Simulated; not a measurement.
# Zr4Mo: a trial structure relaxed

Where does this trial cell of Zr4Mo go when cell and atoms are let free?

Program: an electronic-structure code. Level of theory: DFT PBE, scalar-relativistic, plane waves, PAW. These are calculated values, not measurements.

## (1) The system as given

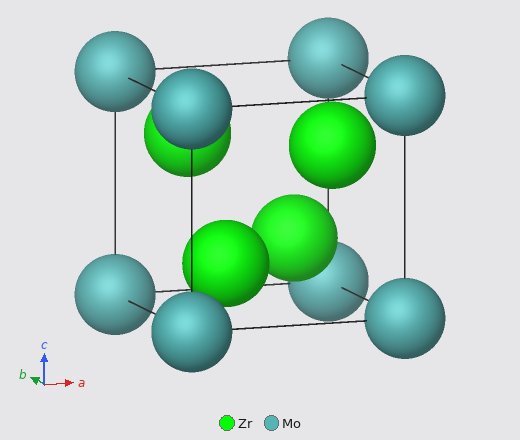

The starting structure, seen slightly off an axis (zirconium green, molybdenum teal). Atoms on the faces are drawn again on the opposite ones.

Structure file:

```xyz
5
Lattice="4.5386 0.0000 0.0000 0.0000 4.5386 0.0000 0.0000 0.0000 4.5386" Properties=species:S:1:pos:R:3 pbc="T T T"
Zr    1.1346    1.1346    1.1346
Zr    3.4039    3.4039    1.1346
Zr    1.1346    3.4039    3.4039
Zr    3.4039    1.1346    3.4039
Mo    0.0000    0.0000    0.0000
```

The cell is invented: species swapped into a database cell of SnI4 (P-43m, No. 215), with Mo on the Sn sites and Zr on the I sites. Its size is a rough estimate.

## (2) Probe: one point on a coarse mesh

Input file input.yaml:

```yaml
crystal:
  lattice:
    - [4.53856024, 0.0, 0.0]
    - [0.0, 4.53856024, 0.0]
    - [0.0, 0.0, 4.53856024]
  atoms:
    - { symbol: Zr, position: [0.25, 0.25, 0.25] }
    - { symbol: Zr, position: [0.75, 0.75, 0.25] }
    - { symbol: Zr, position: [0.25, 0.75, 0.75] }
    - { symbol: Zr, position: [0.75, 0.25, 0.75] }
    - { symbol: Mo, position: [0.0, 0.0, 0.0] }
basis:
  ecutwfc: 420
kpoints:
  mp_grid: { grid: [4, 4, 4] }
hamiltonian:
  xc: pbe
scf:
  occupations: { method: gaussian, width: 0.1 }
  lower_state_search: "off"
output:
  forces: true
  stress: true
  eigenvalues: true
```

Launch:

```
$ dft run input.yaml --threads 1 --pin off --max-ram 2048MiB --backend cpu --events-out ev --progress --plain --runs-dir out
```

Standard output, cut to the lines that bear on the results:

```text
[...]
SCF converged after 7 iterations
Free energy (F): -21676.468001 eV
[...]
E sigma→0 (E₀):  -21676.450778 eV
Entropy (-TS):   -0.034447 eV (-6.889 meV/atom)
Fermi energy:    17.733309 eV
[...]
--- Forces (eV/Å), atoms counted from 1 ---
  atom   1  Zr     7.97872306     7.97872306     7.97872306
  atom   2  Zr    -7.97872306    -7.97872306     7.97872306
  atom   3  Zr     7.97872306    -7.97872306    -7.97872306
  atom   4  Zr    -7.97872306     7.97872306    -7.97872306
  atom   5  Mo     0.00000000    -0.00000000    -0.00000000
[...]
--- Stress (GPa, compression-positive) ---
       69.756559       0.000000      -0.000000
        0.000000      69.756559      -0.000000
        0.000000      -0.000000      69.756559
  P = ⅓ Tr σ = 69.7566 GPa (697.566 kbar)
--- Band table (eV; the first three rows and the last of 10) ---
[...]
```

Wall time 2.6 s (1 thread of INTEL XEON PLATINUM 8581C at 2.10GHz (Emerald Rapids), shared host); peak memory 0.38 GiB.

The probe gives pressure 69.8 GPa, largest force 13.82 eV/Å, gap on this mesh none (metal). A cheap, loose relaxation comes first.

## (3) Rough relaxation on the coarse mesh

input.yaml: that of step 2 with these lines changed.

```diff
@@ -24 +24,6 @@
   eigenvalues: true
+relax:
+  adjacent_minimum: "off"
+  f_tol: 0.04
+  max_steps: 70
+  cell: { stress_tol: 0.4 }
```

Launch:

```
$ dft run input.yaml --threads 1 --pin off --max-ram 2048MiB --backend cpu --events-out ev --progress --plain --runs-dir out
```

Standard output:

```text
Warning: RAYON_NUM_THREADS=1 ignored (pool sized by the plan → 1); use --threads N
Engine: dft, x86_64-unknown-linux-gnu
Pseudopotentials: kind: paw
Pseudopotential: Zr, paw, valence charge 12, recommended cutoff 420 eV (normal), Zr.paw
Pseudopotential: Mo, paw, valence charge 14, recommended cutoff 420 eV (normal), Mo.paw
Functional definition: PBE
  parameter kappa = 0.804
  parameter beta = 0.06672455060314922
  exchange = pbe_x(kappa = kappa, mu = beta*pi^2/3)
  correlation = pbe_c(beta = beta)
Crystal: 5 atoms, lattice volume = 93.488 Å³
Basis set: ecut = 420 eV, 1839 PW (Γ), exchange–correlation on 64×64×64 points (8 copies of the dense FFT grid, shifted against one another)
Bands: 38, of which v1, the nominal top of the filled ones, is band 31 counted from 1 (30 counted from 0)
Symmetry: 24 space group operations
Space group: P-43m (ITA 215), of the structure as read, at distance tolerance 4.5e-5 Å
k-points: 10 of 64 (time reversal used)
Non-local potential: Zr, projectors of the file, l = 0: 3, l = 1: 2, l = 2: 2, l = 3: 2
Non-local potential: Mo, projectors of the file, l = 0: 3, l = 1: 2, l = 2: 2, l = 3: 1
PAW form: soft (Blöchl's): semilocal exchange-correlation on the pseudo side does not see the compensation charge
PAW one-centre angular grid: Zr, 590 points (default); XC on 64 Gauss nodes
PAW one-centre angular grid: Mo, 590 points (default); XC on 64 Gauss nodes
Initial density: superposition of atomic densities (neutral atoms: chi_scale 0, normalization atom), corrected by the library's trained network
Initial wavefunctions: pseudopotential atomic-orbital guess
Functional: x = pbe(κ = 0.804, μ = 0.2195149727645171), c = pbe(β = 0.06672455060314922)
SCF iter   1: F=—  HF=-21676.947892 eV  |F-HF|=—  |Δ(HF+E_count)|=         —  Δρ=3.61e-2  dr2=2.31e0  ethr=1.77e-3  ⟨swp⟩=5.7  Hψ=1353  notcnv=0
preconditioner: auto → Kerker (q_TF=auto, 2.548 Å⁻¹)  [metal: Δε(μ)=0.089 eV  Ē_g=4.352 eV  σ=0.100 eV  W_gap=0.45  n_scr=26 (ndim 8)  ℏωp=18.0 eV  f_vac=0.000  D(μ)=5.20/eV (n_scr^D=56)]
SCF iter   2: F=—  HF=-21676.560920 eV  |F-HF|=—  |Δ(HF+E_count)|=   3.87e-1  Δρ=1.80e-2  dr2=3.39e-1  ethr=1.77e-3  ⟨swp⟩=2.0  Hψ=627  notcnv=0  defer=8
SCF iter   3: F=—  HF=-21676.485153 eV  |F-HF|=—  |Δ(HF+E_count)|=   7.58e-2  Δρ=6.66e-3  dr2=7.18e-2  ethr=5.47e-4  ⟨swp⟩=2.7  Hψ=661  notcnv=0  defer=8
SCF iter   4: F=—  HF=-21676.468240 eV  |F-HF|=—  |Δ(HF+E_count)|=   1.69e-2  Δρ=1.53e-3  dr2=2.21e-3  ethr=1.16e-4  ⟨swp⟩=2.0  Hψ=469  notcnv=0  defer=8
SCF iter   5: F=—  HF=-21676.468015 eV  |F-HF|=—  |Δ(HF+E_count)|=   2.25e-4  Δρ=2.22e-4  dr2=2.62e-5  ethr=3.57e-6  ⟨swp⟩=2.1  Hψ=484  notcnv=0  defer=8
SCF iter   6: F=—  HF=-21676.468001 eV  |F-HF|=—  |Δ(HF+E_count)|=   1.40e-5  Δρ=3.93e-5  dr2=1.02e-6  ethr=4.23e-8  ⟨swp⟩=2.9  Hψ=718  notcnv=0  defer=8
SCF iter   7: F=-21676.468001 eV  HF=-21676.468001 eV  |F-HF|=2.52e-8  |Δ(HF+E_count)|=   2.58e-7  Δρ=8.15e-6  dr2=7.20e-8  ethr=1.61e-10  ⟨swp⟩=8.1  Hψ=1637  notcnv=0
SCF 1 converged in 7 iterations: F = -21676.468001 eV  dr2 = 7.20e-8
relax step   1: F+E_penalty+E_count = -21676.46800147 eV  Δ(F+E_penalty+E_count) = +0.000e0 eV  max|allowed force component| = 7.979e0 eV/Å  Δτ_max = 0.0000 Å  P = +69.757 GPa  Ω = 93.488 Å³  (7 SCF iters, dr2 threshold 1.00e-7 eV, accepted)
Crystal: 5 atoms, lattice volume = 102.145 Å³
Basis set: ecut = 420 eV, 2007 PW (Γ), exchange–correlation on 64×64×64 points (8 copies of the dense FFT grid, shifted against one another)
Initial density: handed on by an earlier stage of this run
Initial wavefunctions: those handed on with the density
SCF iter   1: F=—  HF=-21688.126960 eV  |F-HF|=—  |Δ(HF+E_count)|=         —  Δρ=8.33e-2  dr2=2.22e1  ethr=3.10e-3  ⟨swp⟩=8.5  Hψ=1551  notcnv=0
preconditioner: auto → Kerker (q_TF=auto, 2.510 Å⁻¹)  [metal: Δε(μ)=0.069 eV  Ē_g=3.456 eV  σ=0.100 eV  W_gap=0.34  n_scr=26 (ndim 8)  ℏωp=17.2 eV  f_vac=0.000  D(μ)=7.79/eV (n_scr^D=80)]
SCF iter   2: F=—  HF=-21685.683401 eV  |F-HF|=—  |Δ(HF+E_count)|=    2.44e0  Δρ=2.88e-2  dr2=1.19e0  ethr=3.10e-3  ⟨swp⟩=3.0  Hψ=892  notcnv=1  defer=11
SCF iter   3: F=—  HF=-21685.490482 eV  |F-HF|=—  |Δ(HF+E_count)|=   1.93e-1  Δρ=1.12e-2  dr2=3.19e-1  ethr=1.92e-3  ⟨swp⟩=2.1  Hψ=563  notcnv=0  defer=11
SCF iter   4: F=—  HF=-21685.420670 eV  |F-HF|=—  |Δ(HF+E_count)|=   6.98e-2  Δρ=3.12e-3  dr2=1.26e-2  ethr=5.14e-4  ⟨swp⟩=2.0  Hψ=534  notcnv=0  defer=14
SCF iter   5: F=—  HF=-21685.417520 eV  |F-HF|=—  |Δ(HF+E_count)|=   3.15e-3  Δρ=5.68e-4  dr2=6.34e-4  ethr=2.03e-5  ⟨swp⟩=2.1  Hψ=689  notcnv=0  defer=12
SCF iter   6: F=—  HF=-21685.417414 eV  |F-HF|=—  |Δ(HF+E_count)|=   1.07e-4  Δρ=1.28e-4  dr2=2.42e-5  ethr=1.02e-6  ⟨swp⟩=2.0  Hψ=478  notcnv=0  defer=12
SCF iter   7: F=—  HF=-21685.417463 eV  |F-HF|=—  |Δ(HF+E_count)|=   4.89e-5  Δρ=1.77e-5  dr2=4.38e-7  ethr=8.06e-10  ⟨swp⟩=7.5  Hψ=1889  notcnv=0
SCF iter   8: F=-21685.417463 eV  HF=-21685.417463 eV  |F-HF|=2.33e-9  |Δ(HF+E_count)|=   6.24e-8  Δρ=2.92e-6  dr2=9.85e-9  ethr=7.06e-10  ⟨swp⟩=2.0  Hψ=1125  notcnv=0
SCF 2 converged in 8 iterations: F = -21685.417463 eV  dr2 = 9.85e-9
relax step   2: F+E_penalty+E_count = -21685.41746276 eV  Δ(F+E_penalty+E_count) = -8.949e0 eV  max|allowed force component| = 2.353e0 eV/Å  Δτ_max = 0.1957 Å  P = +24.764 GPa  Ω = 102.145 Å³  energy of the carried Pulay correction = -5.135e-3 eV  (8 SCF iters, dr2 threshold 5.00e-7 eV, accepted)
Crystal: 5 atoms, lattice volume = 117.333 Å³
Basis set: ecut = 420 eV, 2301 PW (Γ), exchange–correlation on 64×64×64 points (8 copies of the dense FFT grid, shifted against one another)
iter 1 solved again at ethr=1.31e-4 eV; its pass at ethr=3.10e-3 eV (dr2=8.12e-2 eV) is discarded
SCF iter   1: F=—  HF=-21687.000459 eV  |F-HF|=—  |Δ(HF+E_count)|=         —  Δρ=5.93e-3  dr2=8.08e-2  ethr=1.31e-4  ⟨swp⟩=1.0  Hψ=1856  notcnv=0
preconditioner: auto → Kerker (q_TF=auto, 2.453 Å⁻¹)  [metal: Δε(μ)=0.022 eV  Ē_g=3.103 eV  σ=0.100 eV  W_gap=0.12  n_scr=26 (ndim 8)  ℏωp=16.1 eV  f_vac=0.000  D(μ)=7.91/eV (n_scr^D=80)]
SCF iter   2: F=—  HF=-21686.991554 eV  |F-HF|=—  |Δ(HF+E_count)|=   8.90e-3  Δρ=3.61e-3  dr2=1.97e-2  ethr=1.30e-4  ⟨swp⟩=1.9  Hψ=413  notcnv=0
SCF iter   3: F=—  HF=-21686.988541 eV  |F-HF|=—  |Δ(HF+E_count)|=   3.01e-3  Δρ=2.10e-3  dr2=1.75e-2  ethr=3.18e-5  ⟨swp⟩=2.0  Hψ=632  notcnv=0
SCF iter   4: F=—  HF=-21686.986401 eV  |F-HF|=—  |Δ(HF+E_count)|=   2.14e-3  Δρ=4.11e-4  dr2=1.85e-4  ethr=2.82e-5  ⟨swp⟩=2.0  Hψ=461  notcnv=0
SCF iter   5: F=—  HF=-21686.986673 eV  |F-HF|=—  |Δ(HF+E_count)|=   2.72e-4  Δρ=6.44e-5  dr2=5.25e-6  ethr=2.99e-7  ⟨swp⟩=2.0  Hψ=489  notcnv=0
SCF iter   6: F=—  HF=-21686.986673 eV  |F-HF|=—  |Δ(HF+E_count)|=   7.02e-8  Δρ=1.77e-5  dr2=6.64e-7  ethr=8.06e-10  ⟨swp⟩=6.2  Hψ=1711  notcnv=0
SCF iter   7: F=-21686.986673 eV  HF=-21686.986673 eV  |F-HF|=2.45e-9  |Δ(HF+E_count)|=   4.16e-8  Δρ=2.91e-6  dr2=1.18e-8  ethr=8.06e-10  ⟨swp⟩=3.8  Hψ=1074  notcnv=0
SCF 3 converged in 7 iterations: F = -21686.986673 eV  dr2 = 1.18e-8
relax step   3: F+E_penalty+E_count = -21686.98667264 eV  Δ(F+E_penalty+E_count) = -1.569e0 eV  max|allowed force component| = 1.383e0 eV/Å  Δτ_max = 0.0192 Å  P = +5.069 GPa  Ω = 117.333 Å³  energy of the carried Pulay correction = -1.313e-2 eV  (7 SCF iters, dr2 threshold 5.00e-7 eV, accepted)
[... 10 lines left out ...]
relax step   4: F+E_penalty+E_count = -21687.17823486 eV  Δ(F+E_penalty+E_count) = -1.916e-1 eV  max|allowed force component| = 1.010e0 eV/Å  Δτ_max = 0.1438 Å  P = +4.486 GPa  Ω = 115.265 Å³  energy of the carried Pulay correction = -1.211e-2 eV  (7 SCF iters, dr2 threshold 5.00e-7 eV, accepted)
[... 12 lines left out ...]
relax step   5: F+E_penalty+E_count = -21687.46885636 eV  Δ(F+E_penalty+E_count) = -2.906e-1 eV  max|allowed force component| = 7.592e-2 eV/Å  Δτ_max = 0.0650 Å  P = +0.123 GPa  Ω = 120.934 Å³  energy of the carried Pulay correction = -1.486e-2 eV  (7 SCF iters, dr2 threshold 5.00e-7 eV, accepted)
[... 11 lines left out ...]
relax step   6: F+E_penalty+E_count = -21687.46974261 eV  Δ(F+E_penalty+E_count) = -8.862e-4 eV  max|allowed force component| = 2.760e-2 eV/Å  Δτ_max = 0.0063 Å  P = -0.212 GPa  Ω = 121.282 Å³  energy of the carried Pulay correction = -1.503e-2 eV  (6 SCF iters, dr2 threshold 3.60e-7 eV, accepted)
Basis set: ecut = 420 eV, 2373 PW (Γ), exchange–correlation on 72×72×72 points (8 copies of the dense FFT grid, shifted against one another)
Initial wavefunctions: pseudopotential atomic-orbital guess (no wavefunctions were taken with the density)
iter 1 solved again at ethr=1.33e-7 eV; its pass at ethr=3.10e-3 eV (dr2=8.24e-5 eV) is discarded
SCF iter   1: F=—  HF=-21687.479202 eV  |F-HF|=—  |Δ(HF+E_count)|=         —  Δρ=3.98e-4  dr2=1.95e-5  ethr=1.33e-7  ⟨swp⟩=3.0  Hψ=2268  notcnv=0
preconditioner: auto → Resta (q_TF=auto, 2.440 Å⁻¹)  ε∞=30.5  [insulator: Δε(μ)=0.127 eV  Ē_g=2.914 eV  σ=0.100 eV  W_gap=0.51  n_scr=26 (ndim 8)  ℏωp=15.8 eV  f_vac=0.000  D(μ)=4.68/eV (n_scr^D=32)  ε∞_Penn≈30.5]
SCF iter   2: F=—  HF=-21687.479419 eV  |F-HF|=—  |Δ(HF+E_count)|=   2.17e-4  Δρ=2.10e-4  dr2=5.06e-6  ethr=3.14e-8  ⟨swp⟩=1.0  Hψ=380  notcnv=0
SCF iter   3: F=—  HF=-21687.479490 eV  |F-HF|=—  |Δ(HF+E_count)|=   7.13e-5  Δρ=1.05e-5  dr2=7.93e-8  ethr=8.16e-9  ⟨swp⟩=2.8  Hψ=667  notcnv=0
SCF iter   4: F=—  HF=-21687.479490 eV  |F-HF|=—  |Δ(HF+E_count)|=   4.08e-8  Δρ=2.64e-6  dr2=4.60e-9  ethr=1.28e-10  ⟨swp⟩=2.0  Hψ=449  notcnv=0
iter 5 did not close the SCF: its close was put off for the readings that it lacked (scf_convergence_deferred on its scf_iter line)
SCF iter   5: F=-21687.479490 eV  HF=-21687.479490 eV  |F-HF|=2.91e-11  |Δ(HF+E_count)|=   4.08e-9  Δρ=3.07e-7  dr2=1.43e-10  ethr=7.42e-12  ⟨swp⟩=2.1  Hψ=507  notcnv=0
SCF iter   6: F=-21687.479490 eV  HF=-21687.479490 eV  |F-HF|=7.28e-12  |Δ(HF+E_count)|=  1.09e-11  Δρ=8.15e-8  dr2=1.45e-11  ethr=1.00e-12  ⟨swp⟩=2.3  Hψ=1130  notcnv=0
SCF 7 converged in 6 iterations: F = -21687.479490 eV  dr2 = 1.45e-11
relax step   7: F+E_penalty+E_count = -21687.47949040 eV  Δ(F+E_penalty+E_count) = -9.748e-3 eV  max|allowed force component| = 2.845e-2 eV/Å  Δτ_max = 0.0000 Å  P = -0.187 GPa  Ω = 121.282 Å³  stress off target by 1.87e-1 GPa  SCF on the basis re-selected at this cell (its energy is not comparable with the rows above)  (6 SCF iters)
basis re-selected at this cell: Δ(F+E_penalty+E_count) = -9.748e-3 eV, ΔP = +0.025 GPa vs the last step (what re-selecting the basis moved, of the pressure what is left beyond the Pulay correction that the steps carried, after the strain that the cell walked since its last selection, with what the two solves' SCF thresholds leave and, on support functions, any second-order correction that the steps lacked; it is no measure of the basis error at this ecutwfc). The dense FFT grid was sized anew with the basis: this SCF ran on 36×36×36 points, the steps before it on 32×32×32, so part of this shift can come from that change (see relax.cell in the input reference). This SCF's stress stands 1.87e-1 GPa from its target on what of the cell is left free (relax.cell.stress_tol is 4.00e-1 GPa) and its largest allowed force component is 2.84e-2 eV/Å (relax.f_tol is 4.00e-2 eV/Å): within both
SCF converged after 6 iterations
Free energy (F): -21687.479490 eV
Harris-Foulkes:  -21687.479490 eV  (|F-HF|=7.28e-12)
Internal energy: -21687.456088 eV  (E = F + TS)
E sigma→0 (E₀):  -21687.467789 eV
Entropy (-TS):   -0.023403 eV (-4.681 meV/atom)
Fermi energy:    12.928544 eV
--- Per-component energies (eV) ---
  E_band       = -595.589134
  E_kinetic    = 1775.765418
  E_local      = -4099.199157  (includes V_loc(G=0)·N_el)
  E_nonlocal   = 472.880578
  E_hartree    = 1356.980210
  E_xc         = -827.338315
  E_vxc        = -989.108151  (∫ρ·V_xc dr)
  E_paw        = -15020.557334  (= ΣΔE_a)
  E_vpaw       = -469.888286  (= ΣTr[D̂ρ^β])
  E_aug_tail   = 0.000146  (compensation charges beyond the density's cutoff)
  E_ewald      = -5345.987633
  E_smearing   = -0.023403  (= −TS)
  E_closure    = 0.000000  (closes the sum)
  Σ components = -21687.479490   (vs F -21687.479490, Δ=0.00e0)
--- Forces (eV/Å), atoms counted from 1 ---
  atom   1  Zr    -0.02844921    -0.02844921    -0.02844921
  atom   2  Zr     0.02844921     0.02844921    -0.02844921
  atom   3  Zr    -0.02844921     0.02844921     0.02844921
  atom   4  Zr     0.02844921    -0.02844921     0.02844921
  atom   5  Mo    -0.00000000    -0.00000000     0.00000000
  max |Σ_I F_I| component: 9.71e-17 eV/Å
--- Stress (GPa, compression-positive) ---
       -0.186532      -0.000000      -0.000000
       -0.000000      -0.186532       0.000000
        0.000000       0.000000      -0.186532
  P = ⅓ Tr σ = -0.1865 GPa (-1.865 kbar)
--- Band table (eV; the first three rows and the last of 10) ---
  k-point 0: bands = ["-47.1542", "-35.8820", "-35.7535", "-35.7535", "-35.7535", "-21.4687", "-21.4687", "-21.4687", "-14.5256", "-14.0537", "-14.0537", "-13.9112", "-13.9112", "-13.9112", "-13.6636", "-13.6636", "-13.6636", "-13.5636", "-13.5636", "-13.5636", "7.7903", "10.2280", "10.2280", "10.2280", "10.2301", "10.2301", "10.9592", "12.5047", "12.5047", "12.5047", "12.7496", "12.7496", "14.2371", "14.2371", "14.2371", "15.6029", "16.4601", "16.4601"]
  k-point 1: bands = ["-47.1541", "-35.8810", "-35.7546", "-35.7534", "-35.7534", "-21.4715", "-21.4687", "-21.4687", "-14.4750", "-14.0445", "-14.0299", "-13.9519", "-13.9519", "-13.9158", "-13.6891", "-13.6415", "-13.6415", "-13.6237", "-13.5449", "-13.5449", "8.3172", "10.0613", "10.3895", "10.3983", "10.3983", "10.5018", "10.9697", "12.4015", "12.6632", "12.6892", "12.6937", "12.6937", "13.5235", "14.2771", "14.2771", "15.3920", "15.4425", "15.6701"]
  k-point 2: bands = ["-47.1541", "-35.8799", "-35.7557", "-35.7533", "-35.7533", "-21.4743", "-21.4688", "-21.4688", "-14.4149", "-14.0551", "-14.0019", "-13.9847", "-13.9847", "-13.8917", "-13.7189", "-13.7023", "-13.6313", "-13.6313", "-13.5225", "-13.5225", "9.5965", "9.6687", "10.1870", "10.5753", "10.5753", "10.5832", "10.8363", "12.2549", "12.4395", "12.5620", "13.2135", "13.2135", "13.7467", "13.7467", "14.0281", "14.0308", "15.1185", "15.4340"]
  k-point 9: bands = ["-47.1541", "-35.8432", "-35.7664", "-35.7664", "-35.7664", "-21.4707", "-21.4707", "-21.4707", "-14.5382", "-14.1217", "-14.1217", "-14.1217", "-13.7673", "-13.7673", "-13.6234", "-13.6234", "-13.6234", "-13.5844", "-13.5844", "-13.5844", "10.0819", "10.6772", "10.6772", "10.6772", "11.2328", "11.2328", "11.5820", "11.5820", "11.5820", "13.1612", "13.1612", "13.1612", "13.5460", "13.7170", "13.7170", "13.7170", "14.1505", "14.1505"]
--- Relaxed structure (6 steps of the walk, 6 accepted, 1 SCFs on fresh bases) ---
  F+E_penalty+E_count = -21687.47949040 eV   max|allowed force component| = 2.845e-2 eV/Å   (the final SCF, on the basis selected at the relaxed cell)
  cell:  # Å, volume = 121.2818 Å³
    - [4.94992383981419, 8.024708101613478e-35, -1.3000025822158804e-33]
    - [-5.055566104016495e-33, 4.94992383981419, 7.254336254104092e-33]
    - [-2.3271652192188942e-33, 7.767917572610866e-33, 4.94992383981419]
  atoms:
    - { symbol: Zr, position: [0.28816446089637215, 0.28816446089637215, 0.28816446089637215] }
    - { symbol: Zr, position: [0.7118355391036278, 0.7118355391036278, 0.28816446089637215] }
    - { symbol: Zr, position: [0.28816446089637215, 0.7118355391036278, 0.7118355391036278] }
    - { symbol: Zr, position: [0.7118355391036278, 0.28816446089637215, 0.7118355391036278] }
    - { symbol: Mo, position: [-1.8346506919314693e-18, 1.6053193554400406e-18, -4.586626729828683e-19] }
```

Run time: 14 s. Hardware: 1 thread of INTEL XEON PLATINUM 8581C at 2.10GHz (Emerald Rapids), shared host; peak memory 0.43 GiB.

The steps of the relaxation:

| step | E - E(step 1) (eV/cell) | largest force component (eV/Å) | pressure (GPa) | volume (Å³) |
| --- | --- | --- | --- | --- |
| 1 | 0.0000 | 7.9787 | 69.76 | 93.49 |
| 2 | -8.9495 | 2.3534 | 24.76 | 102.14 |
| 3 | -10.5187 | 1.3827 | 5.07 | 117.33 |
| 4 | -10.7102 | 1.0104 | 4.49 | 115.27 |
| 5 | -11.0009 | 0.0759 | 0.12 | 120.93 |
| 6 | -11.0017 | 0.0276 | -0.21 | 121.28 |
| 7 | -11.0115 | 0.0284 | -0.19 | 121.28 |

Step 1 is the start. Step 7 repeats the geometry before it on a plane-wave basis chosen anew for that cell, so its energy need not be comparable with the rows above.

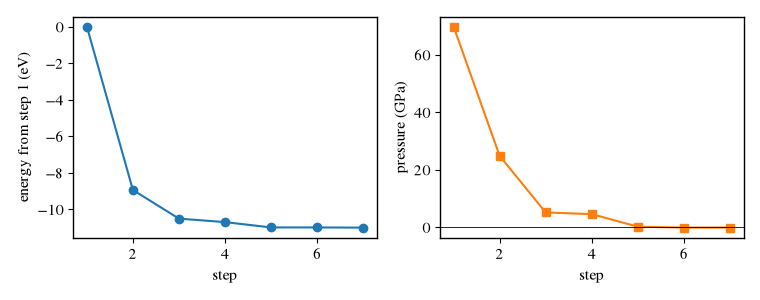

Energy and pressure along the relaxation.

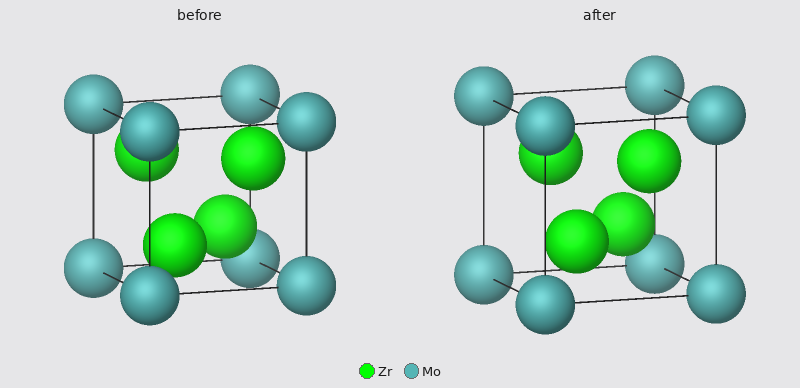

The structure before (left) and after (right) the relaxation, drawn at the same scale.

|  | before | after | change |
| --- | --- | --- | --- |
| a (Å) | 4.539 | 4.950 | +9.1 % |
| b (Å) | 4.539 | 4.950 | +9.1 % |
| c (Å) | 4.539 | 4.950 | +9.1 % |
| volume (Å³/atom) | 18.70 | 24.26 | +29.7 % |
| shortest distance (Å) | 1.965 | 2.471 | +25.7 % |
| space group (0.01 Å) | P-43m | P-43m | same |

The run keeps the 24 symmetry operations of the start, so it could not have lowered the symmetry.

(Part 1 of 2 ends here.)
